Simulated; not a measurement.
```sh
dft run in.yaml --threads 2 --pin off --events-out ev --progress --plain --max-ram 4352MiB
```

```yaml
crystal:
  periodic: [false, false, false]
  atoms:
    - {symbol: C, position_ang: [-0.625058, 0.521044, -0.474375]}
    - {symbol: Zn, position_ang: [0.706846, -0.589229, 0.536447]}
    - {symbol: Na, position_ang: [2.567294, -2.140082, 1.948395]}
    - {symbol: H, position_ang: [-1.541120, -0.047582, -0.663805]}
    - {symbol: H, position_ang: [-0.215223, 0.837247, -1.438969]}
    - {symbol: H, position_ang: [-0.892736, 1.418603, 0.092306]}
basis:
  gaussian: {orbitals: def2-TZVPP}
hamiltonian: {xc: {name: B3LYP}, dispersion: d4}
```

Work out the structure from the coordinates.

It has 6 atoms: 1 carbon, 3 hydrogen, 1 sodium and 1 zinc (CH3NaZn). Coordination: 1 C tetrahedral; 1 Zn linear.

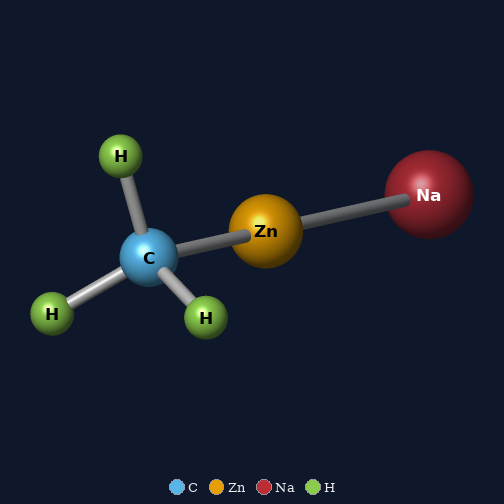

Run time: the B3LYP-D4/def2-TZVPP run behind this (6 atoms in its input) needed 3.5 s on 2 threads of Arm Neoverse V1. The host was shared, and the program was a development build.
